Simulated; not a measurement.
# Band gap in an electric field: 1T-ZnI₂ under In₂Se2, AB

Runs of 1T-ZnI₂ under In₂Se2, AB, by PBE; each point is a run of its own. Spin–orbit coupling is left out.

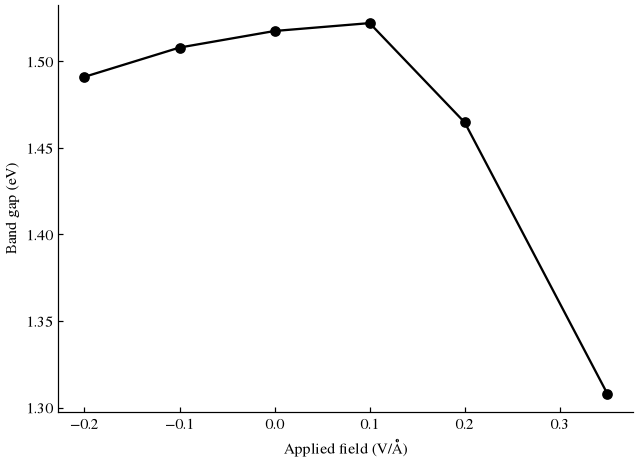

Without a field the gap is 1.52 eV; at 0.35 V/Å it is 1.31 eV.

| Applied field (V/Å) | Band gap (eV) |
| --- | --- |
| −0.2 | 1.49 |
| −0.1 | 1.51 |
| 0 | 1.52 |
| 0.1 | 1.52 |
| 0.2 | 1.46 |
| 0.35 | 1.31 |

Unless a measurement is named, the values are calculated.

Measured cost of this study's runs, whether or not they are used above (PBE-D3(BJ), ZnIn2Se2I2, 7 atoms, k-mesh 12×12×1, cutoff 420 eV), all on 4 threads of Intel Xeon Platinum 8488C (Sapphire Rapids), shared host:

| run | runs | wall time |
| --- | --- | --- |
| SCF, bands and DOS | 2 | 35 to 37 s each |
| SCF and bands | 4 | 24 s each |
